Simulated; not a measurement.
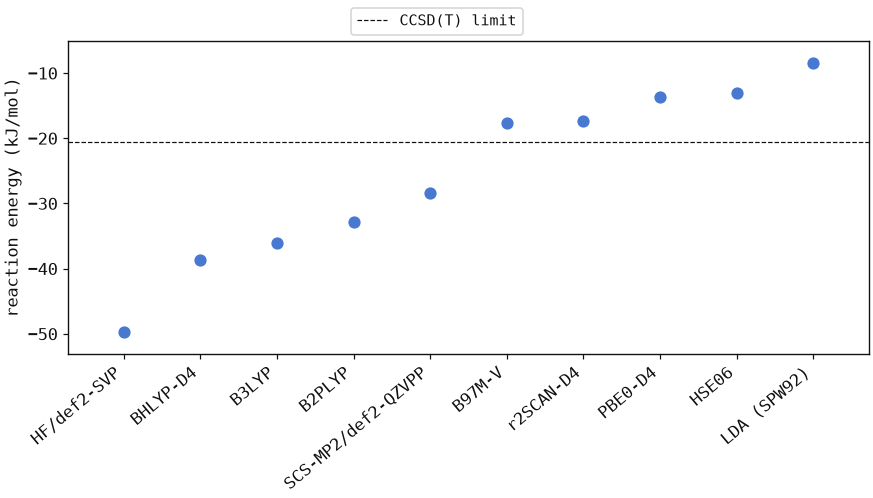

Electronic reaction energy of AlBH₂SF₂ (B[S][Al]([F])[F]) + C₂H₆O (CCO) → C₂H₅AlF₂O (CC[O][Al]([F])[F]) + BH₃S (BS) (SMILES in brackets) at several levels (functionals in def2-TZVPP unless a basis is named), isolated molecules at PBE0-D4 triple-zeta geometries, minima by their frequencies, no zero-point or thermal terms. The line is frozen-core CCSD(T) at the basis limit (MP2 extrapolated from triple and quadruple zeta, plus CCSD(T) less MP2 in a smaller set). B2PLYP holds a correlation term that converges slowly with the basis, so part of the distance to the limit is basis error. No dispersion term is added to B3LYP, B2PLYP and HSE06. The distance of HF/def2-SVP and SCS-MP2/def2-QZVPP to the limit includes basis error. The limit lies 4.7 kJ/mol from CCSD(T)/def2-TZVPP, so the line itself is uncertain by a part of that.

> What do zero-point energy and temperature add?

Zero-point change −7.3 kJ/mol; at 298.15 K and 1 bar the CCSD(T) limit plus thermal terms gives an enthalpy of reaction of −26.5 and a free energy of −32.3 kJ/mol (harmonic PBE0-D4 modes, ideal gas).

> Give the values.

| level | kJ/mol | less CCSD(T) limit |
| --- | --- | --- |
| HF/def2-SVP | −49.8 | −29.2 |
| BHLYP-D4 | −38.7 | −18.2 |
| B3LYP | −36.0 | −15.5 |
| B2PLYP | −32.8 | −12.3 |
| SCS-MP2/def2-QZVPP | −28.4 | −7.9 |
| B97M-V | −17.7 | 2.8 |
| r2SCAN-D4 | −17.3 | 3.2 |
| PBE0-D4 | −13.7 | 6.9 |
| HSE06 | −13.1 | 7.5 |
| LDA (SPW92) | −8.4 | 12.1 |
| CCSD(T) limit | −20.5 | 0.0 |

Caveats: one conformer of each flexible molecule.
